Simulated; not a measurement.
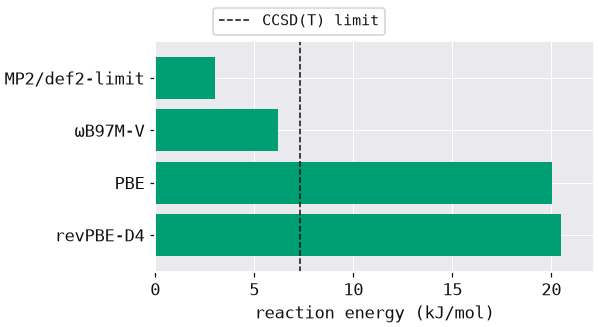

Electronic reaction energy of GeSiH₆O₂ (O[SiH](O)[GeH3]) + NH₃ (N) → GeNH₅ ([NH2][GeH3]) + SiH₄O₂ (O[SiH2]O) (SMILES in brackets) at several levels (functionals in def2-TZVPP unless a basis is named), isolated molecules at PBE0-D4 triple-zeta geometries, minima by their frequencies, no zero-point or thermal terms. The line is frozen-core CCSD(T) at the basis limit (MP2 extrapolated from triple and quadruple zeta, plus CCSD(T) less MP2 in a smaller set). No dispersion term is added to PBE. The limit lies 4.6 kJ/mol from CCSD(T)/def2-TZVPP, so the line itself is uncertain by a part of that.

### What range do the values span, the line included?

From 3.0 kJ/mol (MP2/def2-limit) to 20.5 kJ/mol (revPBE-D4).

### Which level comes closest to the line (CCSD(T) limit), and which misses most?

Closest ωB97M-V (6.2 kJ/mol), against 7.3 kJ/mol; farthest revPBE-D4 (20.5 kJ/mol).

Caveats: no scalar relativity up to krypton; outer-core shells are correlated without core-valence functions, which makes the correlated values less sure.
